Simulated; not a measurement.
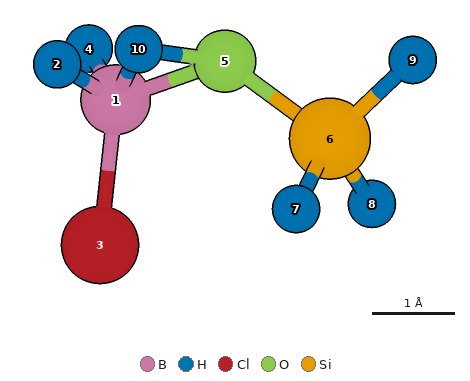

**Figure 1.** The input geometry (ball-and-stick view, seen at a tilt; atoms are numbered from 1 in the order of the input). Bond lengths as drawn: B–Cl 1.81 Å, B–H 1.19 to 1.41 Å, B–O 1.55 Å, H–O 1.24 Å, H–Si 1.48 to 1.49 Å and O–Si 1.70 Å.

**BSiH₆ClO: molecular dynamics (part 1 of 5)**

BSiH₆ClO, computed with RKS PBE0/6-31G*.

It belongs to a series of runs on one base structure; here: dynamics from the highest image of the converged band. Figures and captions count atoms from 1; the log counts them from 0 in places.

The input
```yaml
crystal:
  periodic: [false, false, false]
  atoms:
    - { symbol: B, position_ang: [0.050626, 0.345654, 0.053222] }
    - { symbol: H, position_ang: [-0.382352, -0.602661, 0.882481] }
    - { symbol: Cl, position_ang: [1.585573, -0.236977, -0.697123] }
    - { symbol: H, position_ang: [-0.848399, 0.610635, -0.683673] }
    - { symbol: O, position_ang: [0.24044, 1.39237, 1.18062] }
    - { symbol: Si, position_ang: [1.692597, 2.066169, 1.742194] }
    - { symbol: H, position_ang: [2.573387, 1.014118, 2.311329] }
    - { symbol: H, position_ang: [2.364915, 2.784826, 0.635265] }
    - { symbol: H, position_ang: [1.285082, 3.010911, 2.810595] }
    - { symbol: H, position_ang: [-0.143172, 0.240255, 1.446889] }
basis:
  gaussian: { orbitals: "6-31G*" }
hamiltonian:
  xc: pbe0
md:
  timestep: 0.5
  n_steps: 200
  ensemble: nve
  temperature: 100.0
  initial_velocities: maxwell_boltzmann
  seed: 8304
```

Machine: 1 thread of Arm Neoverse V1, 24 GiB of memory available, shared host.

Launch command:
```bash
dft run input.yaml --threads 1 --pin off --max-ram 2048MiB --backend cpu --events-out ev --progress --plain --runs-dir out
```

Log
```
Engine: dft, aarch64-unknown-linux-gnu
Functional definition: PBE0
  parameter a = 0.25
  parameter kappa = 0.804
  parameter beta = 0.06672455060314922
  exchange = (1 - a)*pbe_x(kappa = kappa, mu = beta*pi^2/3) + a*exact_x
  correlation = pbe_c(beta = beta)
871 factors; integrals over basis functions are off by at most 5.4e-4 eV
mean field evaluation 1: about -23207.3518 eV, gradient 3.8e1 eV
mean field evaluation 2: about -23202.6149 eV, gradient 6.4e1 eV
mean field evaluation 4: about -23209.9062 eV, gradient 1.3e0 eV
mean field evaluation 8: about -23209.9323 eV, gradient 1.3e-2 eV
mean field -23209.93234468 eV, -852.9492814098 hartree, gradient 3.5e-5 eV, S^2 0.000000; 0 other end points of the search recorded, 0 dependent functions left out
the calculation of the forces begins
reference -23209.93237019 eV, -852.9492823473 hartree; 25, 25 occupied and 55, 55 virtual orbitals, 871 factors
md step     0: t =     0.00 fs  T =   100.0 K  F+E_penalty+E_count = -23209.93234468 eV  E_kin = 0.103408 eV  conserved = -23209.82893668 eV  (24 SCF iters)
these checks for a lower state are left out or cut short: starts, cluster_reference, orbital_swaps, neighbouring_geometries, increment
871 factors; integrals over basis functions are off by at most 5.4e-4 eV
mean field evaluation 16: about -23209.9288 eV, gradient 4.2e-1 eV
mean field -23209.92956655 eV, -852.9491793153 hartree, gradient 2.2e-5 eV, S^2 0.000000; 0 other end points of the search recorded, 0 dependent functions left out
the calculation of the forces begins
reference -23209.92959205 eV, -852.9491802525 hartree; 25, 25 occupied and 55, 55 virtual orbitals, 871 factors
md step     1: t =     0.50 fs  T =    97.3 K  F+E_penalty+E_count = -23209.92956655 eV  E_kin = 0.100649 eV  conserved = -23209.82891792 eV  (23 SCF iters)
[... from here on the SCF iterations and repeated set-up lines of each step are left out, up to the last step ...]
md step     2: t =     1.00 fs  T =    89.8 K  F+E_penalty+E_count = -23209.92166333 eV  E_kin = 0.092827 eV  conserved = -23209.82883671 eV  (23 SCF iters)
md step     3: t =     1.50 fs  T =    78.6 K  F+E_penalty+E_count = -23209.90996889 eV  E_kin = 0.081264 eV  conserved = -23209.82870500 eV  (23 SCF iters)
md step     4: t =     2.00 fs  T =    65.8 K  F+E_penalty+E_count = -23209.89660079 eV  E_kin = 0.068053 eV  conserved = -23209.82854785 eV  (23 SCF iters)
md step     5: t =     2.50 fs  T =    53.8 K  F+E_penalty+E_count = -23209.88405508 eV  E_kin = 0.055655 eV  conserved = -23209.82840043 eV  (23 SCF iters)
md step     6: t =     3.00 fs  T =    44.8 K  F+E_penalty+E_count = -23209.87465833 eV  E_kin = 0.046360 eV  conserved = -23209.82829832 eV  (23 SCF iters)
md step     7: t =     3.50 fs  T =    40.4 K  F+E_penalty+E_count = -23209.87001704 eV  E_kin = 0.041750 eV  conserved = -23209.82826663 eV  (22 SCF iters)
md step     8: t =     4.00 fs  T =    40.9 K  F+E_penalty+E_count = -23209.87063045 eV  E_kin = 0.042319 eV  conserved = -23209.82831162 eV  (22 SCF iters)
md step     9: t =     4.50 fs  T =    45.8 K  F+E_penalty+E_count = -23209.87579506 eV  E_kin = 0.047377 eV  conserved = -23209.82841838 eV  (23 SCF iters)
md step    10: t =     5.00 fs  T =    53.5 K  F+E_penalty+E_count = -23209.88383097 eV  E_kin = 0.055274 eV  conserved = -23209.82855676 eV  (23 SCF iters)
md step    11: t =     5.50 fs  T =    61.7 K  F+E_penalty+E_count = -23209.89254458 eV  E_kin = 0.063853 eV  conserved = -23209.82869206 eV  (23 SCF iters)
md step    12: t =     6.00 fs  T =    68.6 K  F+E_penalty+E_count = -23209.89977088 eV  E_kin = 0.070976 eV  conserved = -23209.82879451 eV  (23 SCF iters)
md step    13: t =     6.50 fs  T =    72.5 K  F+E_penalty+E_count = -23209.90384229 eV  E_kin = 0.074996 eV  conserved = -23209.82884603 eV  (22 SCF iters)
md step    14: t =     7.00 fs  T =    72.6 K  F+E_penalty+E_count = -23209.90388238 eV  E_kin = 0.075041 eV  conserved = -23209.82884164 eV  (23 SCF iters)
md step    15: t =     7.50 fs  T =    68.8 K  F+E_penalty+E_count = -23209.89989709 eV  E_kin = 0.071110 eV  conserved = -23209.82878744 eV  (23 SCF iters)
md step    16: t =     8.00 fs  T =    61.9 K  F+E_penalty+E_count = -23209.89268925 eV  E_kin = 0.063992 eV  conserved = -23209.82869702 eV  (23 SCF iters)
md step    17: t =     8.50 fs  T =    53.2 K  F+E_penalty+E_count = -23209.88365004 eV  E_kin = 0.055062 eV  conserved = -23209.82858782 eV  (23 SCF iters)
md step    18: t =     9.00 fs  T =    44.5 K  F+E_penalty+E_count = -23209.87448455 eV  E_kin = 0.046007 eV  conserved = -23209.82847789 eV  (23 SCF iters)
md step    19: t =     9.50 fs  T =    37.3 K  F+E_penalty+E_count = -23209.86692331 eV  E_kin = 0.038540 eV  conserved = -23209.82838344 eV  (23 SCF iters)
md step    20: t =    10.00 fs  T =    33.0 K  F+E_penalty+E_count = -23209.86246079 eV  E_kin = 0.034144 eV  conserved = -23209.82831694 eV  (26 SCF iters)
md step    21: t =    10.50 fs  T =    32.8 K  F+E_penalty+E_count = -23209.86215266 eV  E_kin = 0.033867 eV  conserved = -23209.82828611 eV  (23 SCF iters)
md step    22: t =    11.00 fs  T =    36.9 K  F+E_penalty+E_count = -23209.86649137 eV  E_kin = 0.038199 eV  conserved = -23209.82829283 eV  (23 SCF iters)
md step    23: t =    11.50 fs  T =    45.5 K  F+E_penalty+E_count = -23209.87537158 eV  E_kin = 0.047037 eV  conserved = -23209.82833410 eV  (24 SCF iters)
md step    24: t =    12.00 fs  T =    57.8 K  F+E_penalty+E_count = -23209.88814084 eV  E_kin = 0.059739 eV  conserved = -23209.82840198 eV  (24 SCF iters)
md step    25: t =    12.50 fs  T =    72.8 K  F+E_penalty+E_count = -23209.90372738 eV  E_kin = 0.075242 eV  conserved = -23209.82848530 eV  (24 SCF iters)
md step    26: t =    13.00 fs  T =    89.2 K  F+E_penalty+E_count = -23209.92082536 eV  E_kin = 0.092255 eV  conserved = -23209.82857031 eV  (24 SCF iters)
md step    27: t =    13.50 fs  T =   105.9 K  F+E_penalty+E_count = -23209.93811934 eV  E_kin = 0.109477 eV  conserved = -23209.82864231 eV  (24 SCF iters)
md step    28: t =    14.00 fs  T =   121.7 K  F+E_penalty+E_count = -23209.95452428 eV  E_kin = 0.125837 eV  conserved = -23209.82868713 eV  (29 SCF iters)
md step    29: t =    14.50 fs  T =   136.1 K  F+E_penalty+E_count = -23209.96941589 eV  E_kin = 0.140723 eV  conserved = -23209.82869313 eV  (29 SCF iters)
md step    30: t =    15.00 fs  T =   149.1 K  F+E_penalty+E_count = -23209.98281814 eV  E_kin = 0.154164 eV  conserved = -23209.82865415 eV  (29 SCF iters)
md step    31: t =    15.50 fs  T =   161.4 K  F+E_penalty+E_count = -23209.99550394 eV  E_kin = 0.166932 eV  conserved = -23209.82857237 eV  (28 SCF iters)
md step    32: t =    16.00 fs  T =   174.6 K  F+E_penalty+E_count = -23210.00896379 eV  E_kin = 0.180503 eV  conserved = -23209.82846070 eV  (28 SCF iters)
md step    33: t =    16.50 fs  T =   190.4 K  F+E_penalty+E_count = -23210.02521167 eV  E_kin = 0.196871 eV  conserved = -23209.82834086 eV  (28 SCF iters)
md step    34: t =    17.00 fs  T =   211.0 K  F+E_penalty+E_count = -23210.04645182 eV  E_kin = 0.218214 eV  conserved = -23209.82823798 eV  (29 SCF iters)
md step    35: t =    17.50 fs  T =   238.4 K  F+E_penalty+E_count = -23210.07469742 eV  E_kin = 0.246527 eV  conserved = -23209.82817035 eV  (29 SCF iters)
md step    36: t =    18.00 fs  T =   274.0 K  F+E_penalty+E_count = -23210.11148549 eV  E_kin = 0.283345 eV  conserved = -23209.82814090 eV  (29 SCF iters)
md step    37: t =    18.50 fs  T =   318.8 K  F+E_penalty+E_count = -23210.15779231 eV  E_kin = 0.329651 eV  conserved = -23209.82814133 eV  (29 SCF iters)
md step    38: t =    19.00 fs  T =   373.2 K  F+E_penalty+E_count = -23210.21408597 eV  E_kin = 0.385916 eV  conserved = -23209.82816951 eV  (28 SCF iters)
md step    39: t =    19.50 fs  T =   437.1 K  F+E_penalty+E_count = -23210.28027558 eV  E_kin = 0.452031 eV  conserved = -23209.82824503 eV  (28 SCF iters)
md step    40: t =    20.00 fs  T =   509.6 K  F+E_penalty+E_count = -23210.35536608 eV  E_kin = 0.526968 eV  conserved = -23209.82839849 eV  (25 SCF iters)
md step    41: t =    20.50 fs  T =   588.3 K  F+E_penalty+E_count = -23210.43701579 eV  E_kin = 0.608385 eV  conserved = -23209.82863117 eV  (29 SCF iters)
md step    42: t =    21.00 fs  T =   669.9 K  F+E_penalty+E_count = -23210.52157949 eV  E_kin = 0.692693 eV  conserved = -23209.82888687 eV  (29 SCF iters)
md step    43: t =    21.50 fs  T =   750.4 K  F+E_penalty+E_count = -23210.60501633 eV  E_kin = 0.775940 eV  conserved = -23209.82907585 eV  (29 SCF iters)
md step    44: t =    22.00 fs  T =   827.0 K  F+E_penalty+E_count = -23210.68428903 eV  E_kin = 0.855155 eV  conserved = -23209.82913445 eV  (29 SCF iters)
md step    45: t =    22.50 fs  T =   898.7 K  F+E_penalty+E_count = -23210.75837366 eV  E_kin = 0.929309 eV  conserved = -23209.82906473 eV  (29 SCF iters)
md step    46: t =    23.00 fs  T =   966.4 K  F+E_penalty+E_count = -23210.82827482 eV  E_kin = 0.999348 eV  conserved = -23209.82892721 eV  (28 SCF iters)
md step    47: t =    23.50 fs  T =  1032.1 K  F+E_penalty+E_count = -23210.89612585 eV  E_kin = 1.067321 eV  conserved = -23209.82880444 eV  (28 SCF iters)
md step    48: t =    24.00 fs  T =  1097.7 K  F+E_penalty+E_count = -23210.96391200 eV  E_kin = 1.135148 eV  conserved = -23209.82876434 eV  (28 SCF iters)
md step    49: t =    24.50 fs  T =  1163.9 K  F+E_penalty+E_count = -23211.03240129 eV  E_kin = 1.203566 eV  conserved = -23209.82883482 eV  (28 SCF iters)
md step    50: t =    25.00 fs  T =  1229.8 K  F+E_penalty+E_count = -23211.10070053 eV  E_kin = 1.271710 eV  conserved = -23209.82899042 eV  (28 SCF iters)
md step    51: t =    25.50 fs  T =  1293.4 K  F+E_penalty+E_count = -23211.16663953 eV  E_kin = 1.337481 eV  conserved = -23209.82915867 eV  (28 SCF iters)
md step    52: t =    26.00 fs  T =  1352.5 K  F+E_penalty+E_count = -23211.22788160 eV  E_kin = 1.398629 eV  conserved = -23209.82925238 eV  (28 SCF iters)
md step    53: t =    26.50 fs  T =  1406.1 K  F+E_penalty+E_count = -23211.28320941 eV  E_kin = 1.453974 eV  conserved = -23209.82923550 eV  (28 SCF iters)
md step    54: t =    27.00 fs  T =  1454.3 K  F+E_penalty+E_count = -23211.33301073 eV  E_kin = 1.503836 eV  conserved = -23209.82917442 eV  (28 SCF iters)
md step    55: t =    27.50 fs  T =  1498.0 K  F+E_penalty+E_count = -23211.37826766 eV  E_kin = 1.549068 eV  conserved = -23209.82919948 eV  (28 SCF iters)
md step    56: t =    28.00 fs  T =  1536.9 K  F+E_penalty+E_count = -23211.41866308 eV  E_kin = 1.589284 eV  conserved = -23209.82937873 eV  (28 SCF iters)
md step    57: t =    28.50 fs  T =  1568.6 K  F+E_penalty+E_count = -23211.45164028 eV  E_kin = 1.622012 eV  conserved = -23209.82962852 eV  (28 SCF iters)
md step    58: t =    29.00 fs  T =  1589.7 K  F+E_penalty+E_count = -23211.47364076 eV  E_kin = 1.643860 eV  conserved = -23209.82978056 eV  (26 SCF iters)
md step    59: t =    29.50 fs  T =  1598.4 K  F+E_penalty+E_count = -23211.48259497 eV  E_kin = 1.652875 eV  conserved = -23209.82971972 eV  (28 SCF iters)
md step    60: t =    30.00 fs  T =  1595.8 K  F+E_penalty+E_count = -23211.47965907 eV  E_kin = 1.650207 eV  conserved = -23209.82945233 eV  (29 SCF iters)
md step    61: t =    30.50 fs  T =  1586.0 K  F+E_penalty+E_count = -23211.46914497 eV  E_kin = 1.640070 eV  conserved = -23209.82907486 eV  (28 SCF iters)
md step    62: t =    31.00 fs  T =  1574.7 K  F+E_penalty+E_count = -23211.45703682 eV  E_kin = 1.628326 eV  conserved = -23209.82871110 eV  (28 SCF iters)
md step    63: t =    31.50 fs  T =  1567.2 K  F+E_penalty+E_count = -23211.44905051 eV  E_kin = 1.620588 eV  conserved = -23209.82846213 eV  (28 SCF iters)
md step    64: t =    32.00 fs  T =  1567.2 K  F+E_penalty+E_count = -23211.44903392 eV  E_kin = 1.620654 eV  conserved = -23209.82838020 eV  (29 SCF iters)
md step    65: t =    32.50 fs  T =  1576.0 K  F+E_penalty+E_count = -23211.45814932 eV  E_kin = 1.629691 eV  conserved = -23209.82845849 eV  (29 SCF iters)
md step    66: t =    33.00 fs  T =  1592.1 K  F+E_penalty+E_count = -23211.47502676 eV  E_kin = 1.646398 eV  conserved = -23209.82862919 eV  (28 SCF iters)
md step    67: t =    33.50 fs  T =  1613.1 K  F+E_penalty+E_count = -23211.49685357 eV  E_kin = 1.668060 eV  conserved = -23209.82879405 eV  (28 SCF iters)
md step    68: t =    34.00 fs  T =  1636.2 K  F+E_penalty+E_count = -23211.52087113 eV  E_kin = 1.691978 eV  conserved = -23209.82889360 eV  (27 SCF iters)
md step    69: t =    34.50 fs  T =  1659.7 K  F+E_penalty+E_count = -23211.54524311 eV  E_kin = 1.716279 eV  conserved = -23209.82896443 eV  (28 SCF iters)
md step    70: t =    35.00 fs  T =  1682.1 K  F+E_penalty+E_count = -23211.56851939 eV  E_kin = 1.739416 eV  conserved = -23209.82910355 eV  (28 SCF iters)
md step    71: t =    35.50 fs  T =  1700.9 K  F+E_penalty+E_count = -23211.58826279 eV  E_kin = 1.758912 eV  conserved = -23209.82935079 eV  (28 SCF iters)
md step    72: t =    36.00 fs  T =  1712.6 K  F+E_penalty+E_count = -23211.60054967 eV  E_kin = 1.770942 eV  conserved = -23209.82960762 eV  (28 SCF iters)
md step    73: t =    36.50 fs  T =  1713.3 K  F+E_penalty+E_count = -23211.60137489 eV  E_kin = 1.771649 eV  conserved = -23209.82972584 eV  (28 SCF iters)
md step    74: t =    37.00 fs  T =  1701.3 K  F+E_penalty+E_count = -23211.58887542 eV  E_kin = 1.759251 eV  conserved = -23209.82962471 eV  (28 SCF iters)
md step    75: t =    37.50 fs  T =  1678.0 K  F+E_penalty+E_count = -23211.56456432 eV  E_kin = 1.735223 eV  conserved = -23209.82934133 eV  (29 SCF iters)
md step    76: t =    38.00 fs  T =  1647.7 K  F+E_penalty+E_count = -23211.53280145 eV  E_kin = 1.703816 eV  conserved = -23209.82898535 eV  (28 SCF iters)
md step    77: t =    38.50 fs  T =  1615.4 K  F+E_penalty+E_count = -23211.49911105 eV  E_kin = 1.670439 eV  conserved = -23209.82867235 eV  (25 SCF iters)
md step    78: t =    39.00 fs  T =  1585.8 K  F+E_penalty+E_count = -23211.46836043 eV  E_kin = 1.639881 eV  conserved = -23209.82847935 eV  (30 SCF iters)
md step    79: t =    39.50 fs  T =  1561.9 K  F+E_penalty+E_count = -23211.44352157 eV  E_kin = 1.615094 eV  conserved = -23209.82842736 eV  (30 SCF iters)
md step    80: t =    40.00 fs  T =  1544.2 K  F+E_penalty+E_count = -23211.42533274 eV  E_kin = 1.596853 eV  conserved = -23209.82848000 eV  (30 SCF iters)
md step    81: t =    40.50 fs  T =  1532.1 K  F+E_penalty+E_count = -23211.41289442 eV  E_kin = 1.584339 eV  conserved = -23209.82855506 eV  (30 SCF iters)
md step    82: t =    41.00 fs  T =  1524.4 K  F+E_penalty+E_count = -23211.40496056 eV  E_kin = 1.576396 eV  conserved = -23209.82856498 eV  (24 SCF iters)
md step    83: t =    41.50 fs  T =  1520.9 K  F+E_penalty+E_count = -23211.40126325 eV  E_kin = 1.572780 eV  conserved = -23209.82848353 eV  (24 SCF iters)
md step    84: t =    42.00 fs  T =  1522.6 K  F+E_penalty+E_count = -23211.40288861 eV  E_kin = 1.574503 eV  conserved = -23209.82838608 eV  (24 SCF iters)
md step    85: t =    42.50 fs  T =  1530.6 K  F+E_penalty+E_count = -23211.41115087 eV  E_kin = 1.582752 eV  conserved = -23209.82839882 eV  (24 SCF iters)
md step    86: t =    43.00 fs  T =  1544.6 K  F+E_penalty+E_count = -23211.42576185 eV  E_kin = 1.597189 eV  conserved = -23209.82857294 eV  (24 SCF iters)
md step    87: t =    43.50 fs  T =  1562.1 K  F+E_penalty+E_count = -23211.44413005 eV  E_kin = 1.615318 eV  conserved = -23209.82881225 eV  (23 SCF iters)
md step    88: t =    44.00 fs  T =  1580.0 K  F+E_penalty+E_count = -23211.46275474 eV  E_kin = 1.633796 eV  conserved = -23209.82895830 eV  (24 SCF iters)
md step    89: t =    44.50 fs  T =  1596.2 K  F+E_penalty+E_count = -23211.47955382 eV  E_kin = 1.650631 eV  conserved = -23209.82892328 eV  (24 SCF iters)
md step    90: t =    45.00 fs  T =  1611.5 K  F+E_penalty+E_count = -23211.49518718 eV  E_kin = 1.666445 eV  conserved = -23209.82874206 eV  (24 SCF iters)
md step    91: t =    45.50 fs  T =  1628.5 K  F+E_penalty+E_count = -23211.51255896 eV  E_kin = 1.684032 eV  conserved = -23209.82852664 eV  (24 SCF iters)
md step    92: t =    46.00 fs  T =  1650.5 K  F+E_penalty+E_count = -23211.53510955 eV  E_kin = 1.706716 eV  conserved = -23209.82839368 eV  (23 SCF iters)
md step    93: t =    46.50 fs  T =  1679.3 K  F+E_penalty+E_count = -23211.56497029 eV  E_kin = 1.736550 eV  conserved = -23209.82842051 eV  (24 SCF iters)
md step    94: t =    47.00 fs  T =  1714.7 K  F+E_penalty+E_count = -23211.60174518 eV  E_kin = 1.773125 eV  conserved = -23209.82862027 eV  (29 SCF iters)
md step    95: t =    47.50 fs  T =  1753.6 K  F+E_penalty+E_count = -23211.64231804 eV  E_kin = 1.813382 eV  conserved = -23209.82893575 eV  (29 SCF iters)
md step    96: t =    48.00 fs  T =  1791.5 K  F+E_penalty+E_count = -23211.68176855 eV  E_kin = 1.852512 eV  conserved = -23209.82925608 eV  (29 SCF iters)
md step    97: t =    48.50 fs  T =  1823.5 K  F+E_penalty+E_count = -23211.71511665 eV  E_kin = 1.885655 eV  conserved = -23209.82946137 eV  (25 SCF iters)
md step    98: t =    49.00 fs  T =  1846.7 K  F+E_penalty+E_count = -23211.73914057 eV  E_kin = 1.909640 eV  conserved = -23209.82950040 eV  (29 SCF iters)
md step    99: t =    49.50 fs  T =  1860.3 K  F+E_penalty+E_count = -23211.75312924 eV  E_kin = 1.923692 eV  conserved = -23209.82943710 eV  (29 SCF iters)
md step   100: t =    50.00 fs  T =  1865.0 K  F+E_penalty+E_count = -23211.75792164 eV  E_kin = 1.928519 eV  conserved = -23209.82940241 eV  (29 SCF iters)
md step   101: t =    50.50 fs  T =  1861.1 K  F+E_penalty+E_count = -23211.75401819 eV  E_kin = 1.924558 eV  conserved = -23209.82946063 eV  (29 SCF iters)
md step   102: t =    51.00 fs  T =  1848.1 K  F+E_penalty+E_count = -23211.74065941 eV  E_kin = 1.911120 eV  conserved = -23209.82953970 eV  (29 SCF iters)
md step   103: t =    51.50 fs  T =  1825.1 K  F+E_penalty+E_count = -23211.71685378 eV  E_kin = 1.887344 eV  conserved = -23209.82950973 eV  (29 SCF iters)
md step   104: t =    52.00 fs  T =  1792.8 K  F+E_penalty+E_count = -23211.68325714 eV  E_kin = 1.853946 eV  conserved = -23209.82931125 eV  (28 SCF iters)
md step   105: t =    52.50 fs  T =  1754.3 K  F+E_penalty+E_count = -23211.64307661 eV  E_kin = 1.814083 eV  conserved = -23209.82899331 eV  (28 SCF iters)
md step   106: t =    53.00 fs  T =  1714.3 K  F+E_penalty+E_count = -23211.60134609 eV  E_kin = 1.772680 eV  conserved = -23209.82866599 eV  (28 SCF iters)
md step   107: t =    53.50 fs  T =  1677.6 K  F+E_penalty+E_count = -23211.56323126 eV  E_kin = 1.734796 eV  conserved = -23209.82843520 eV  (27 SCF iters)
md step   108: t =    54.00 fs  T =  1647.8 K  F+E_penalty+E_count = -23211.53236487 eV  E_kin = 1.704004 eV  conserved = -23209.82836102 eV  (24 SCF iters)
md step   109: t =    54.50 fs  T =  1626.0 K  F+E_penalty+E_count = -23211.50989616 eV  E_kin = 1.681457 eV  conserved = -23209.82843954 eV  (24 SCF iters)
md step   110: t =    55.00 fs  T =  1611.0 K  F+E_penalty+E_count = -23211.49454811 eV  E_kin = 1.665941 eV  conserved = -23209.82860733 eV  (24 SCF iters)
md step   111: t =    55.50 fs  T =  1600.4 K  F+E_penalty+E_count = -23211.48365053 eV  E_kin = 1.654894 eV  conserved = -23209.82875693 eV  (29 SCF iters)
md step   112: t =    56.00 fs  T =  1591.8 K  F+E_penalty+E_count = -23211.47481968 eV  E_kin = 1.646031 eV  conserved = -23209.82878841 eV  (28 SCF iters)
```

Time and hardware: the PBE0/6-31G* dynamics run behind this (10 atoms in its input) took 12 min of wall time on one thread of Arm Neoverse V1. The machine was shared with other jobs. The program was a development build.
